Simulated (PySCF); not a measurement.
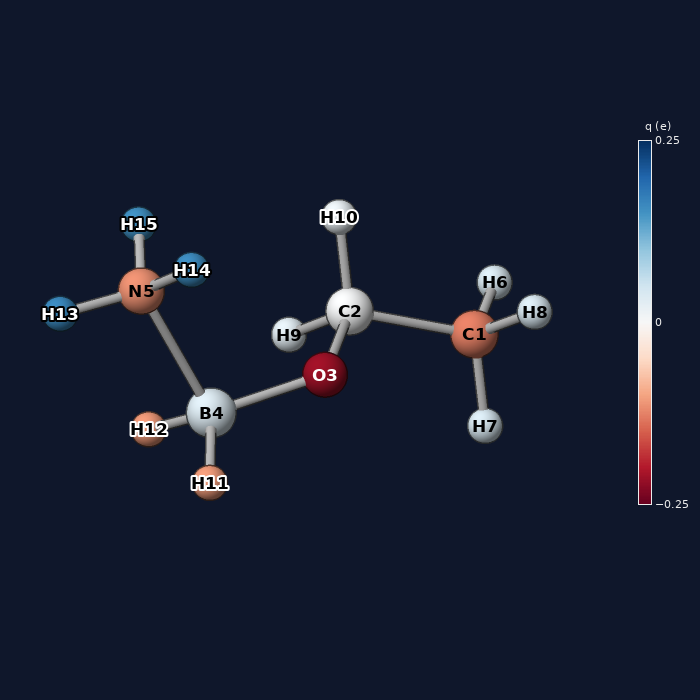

Atoms are coloured by their Hirshfeld charges. The computed structure is the end point of a GFN2-xTB optimisation. No frequency run is at hand to confirm it as a minimum. Level of theory: PBE0/pcSseg-1, gas phase (PySCF 2.14.0).

Which atom carries the highest charge (most positive or least negative)?

H13, H14 (0.16 e).

And the lowest?

O3 (−0.21 e).

Give the Hirshfeld charges atom by atom.

| atom | value (e) |
| --- | --- |
| C1 | −0.13 |
| C2 | 0.00 |
| O3 | −0.21 |
| B4 | 0.03 |
| N5 | −0.12 |
| H6 | 0.04 |
| H7 | 0.04 |
| H8 | 0.04 |
| H9 | 0.03 |
| H10 | 0.02 |
| H11 | −0.11 |
| H12 | −0.11 |
| H13 | 0.16 |
| H14 | 0.16 |
| H15 | 0.15 |

The geometry is semi-empirical. Around B such bond lengths and angles can be off by a tenth of an ångström or more and by several degrees, and values that hang on the shape move with them.

Timing: the PBE0/pcSseg-1 NMR shielding run behind this (15 atoms in its input) took 17 s of wall time on one thread of Intel Xeon Platinum 8488C, with a peak memory of 0.65 GiB. The host was shared with other jobs.
